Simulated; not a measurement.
# Bond angles in 70SiO₂–16B₂O₃–7Na₂O–7K₂O (mol %) glass

A 70SiO₂–16B₂O₃–7Na₂O–7K₂O (mol %) glass at 2.33 g/cm³. 146 atoms were held at 3000 K as a melt, then quenched to 300 K at 20 K/ps, with Guillot and Sator's pair potential (2007) with the boron terms of Wang and co-workers (2018). After that the atoms were relaxed with LDA in the fixed cell. At this density LDA finds a pressure of −3.2 GPa: the cell would rather shrink.

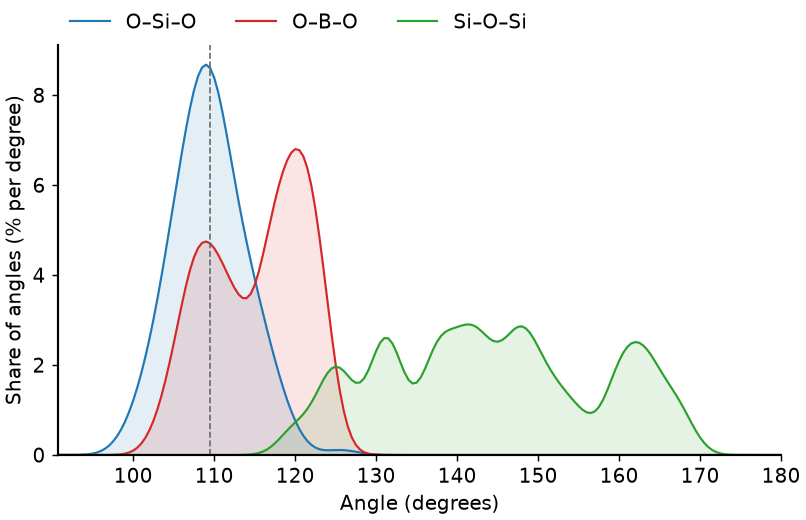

The O–Si–O angles average 109.4° with a standard deviation of 4.4°; every Si atom has four neighbours, and a regular tetrahedron has 109.5° (dashed). The O–B–O angles average 115.3° with a standard deviation of 5.8°; 10 of the 14 B atoms have three neighbours and 4 four, counted to 1.9 Å. The Si–O–Si angles average 144.1° with a standard deviation of 13.2°. The curves are smoothed by 2°.

Unless a measurement is named, the values are calculated.

Run time: 12 min on 4 threads of Arm Neoverse V2, shared host (relaxation of atoms, LDA, K6Na6Si31B14O89, 146 atoms, k-mesh 1×1×1, cutoff 420 eV).
